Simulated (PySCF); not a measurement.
## Electronic structure of CH10GeOSi2 (SMILES [SiH3]C([SiH3])[O][GeH3]) in real space

```xyz
15

Si   -1.9762   -0.9801   -0.1203
C    -0.4021    0.0111    0.3030
Si   -0.3858    1.8436   -0.2227
O     0.6453   -0.7228   -0.3703
Ge    2.3164   -0.8004    0.0918
H    -3.1129   -0.3493    0.5562
H    -2.1545   -0.9648   -1.5709
H    -1.8114   -2.3563    0.3522
H    -0.2350   -0.0354    1.3876
H    -1.5013    2.4978    0.4618
H     0.8793    2.4629    0.1930
H    -0.5138    1.9296   -1.6763
H     2.8122   -1.8438   -0.8486
H     3.0115    0.5222   -0.0980
H     2.4240   -1.2063    1.5396
```

Geometry: GFN2-xTB.

Level of theory: CAM-B3LYP/def2-SVPD, SCF density, gas phase in PySCF 2.14.0.

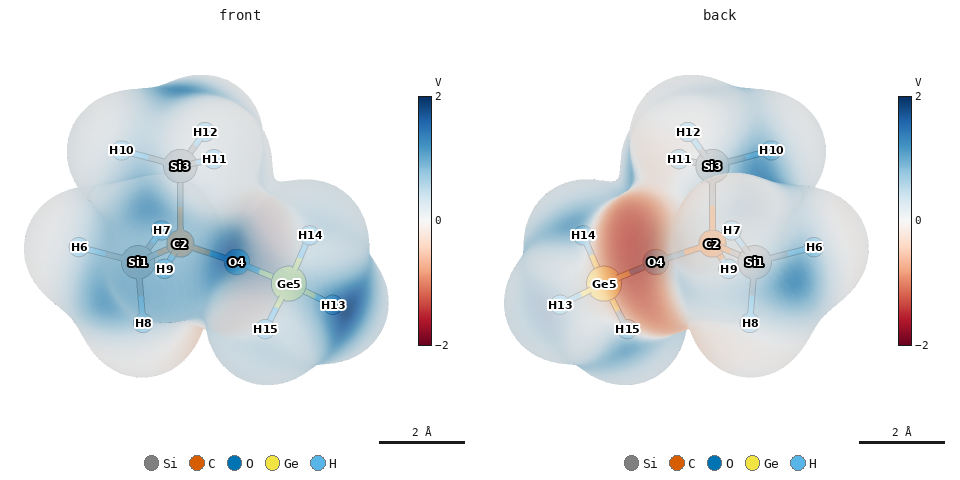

Figure 1. The molecular electrostatic potential painted on the density surface at 0.002 e/bohr³, seen from the front and from behind; the colour scale runs from red (negative) to blue (positive).

Where is the surface potential most negative and most positive?

The most negative region (about −1.2 V, or −28 kcal/mol for a unit charge) lies over O4, the most positive (about +1.6 V, or +37 kcal/mol for a unit charge) over Ge5. O4 is a likely acceptor of a hydrogen bond.

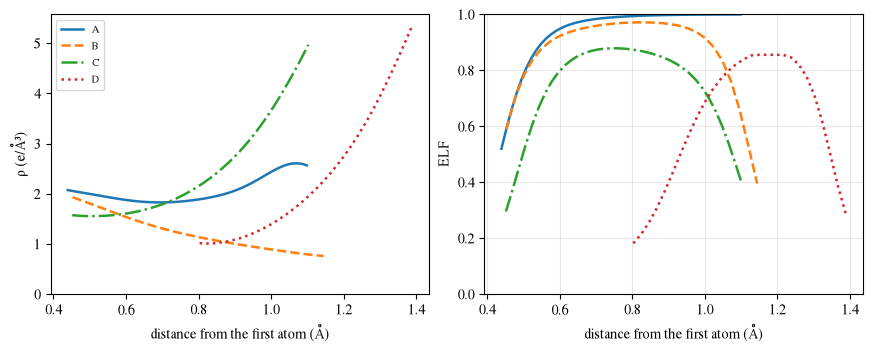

Figure 2. Electron density and electron localisation function along straight lines between neighbouring atoms. The curves leave out the atomic cores.

Which curve belongs to which contact (C–H, C–O, C–Si and Ge–O)? The first atom named is at distance zero.

Curve A: C–H (1.10 Å): the density is about 1.9 e/Å³ at the midpoint; the ELF climbs to about 1 towards the hydrogen, as it does in any bond to H; an ordinary covalent bond to hydrogen. Curve B: C–Si (1.91 Å): the density is about 0.94 e/Å³ at the midpoint; the ELF peaks at about 1 between the atoms; localised, covalent bonding. Curve C: C–O (1.45 Å): ρ is about 1.9 e/Å³ halfway, with its minimum of 1.6 e/Å³ about 0.5 Å from C; the ELF peaks at about 0.90 between the atoms: a polar covalent bond. Curve D: Ge–O (1.74 Å): ρ at the midpoint is about 1 e/Å³; the ELF peaks at about 0.85 in the valence shell of O, 0.6 Å from its nucleus, and is about 0.30 at the midpoint.

The TDDFT CAM-B3LYP/def2-SVPD run behind this (15 atoms in its input) took 99 s of wall time on one thread of Arm Neoverse N1, with a peak memory of 0.95 GiB. The host was shared with other jobs.
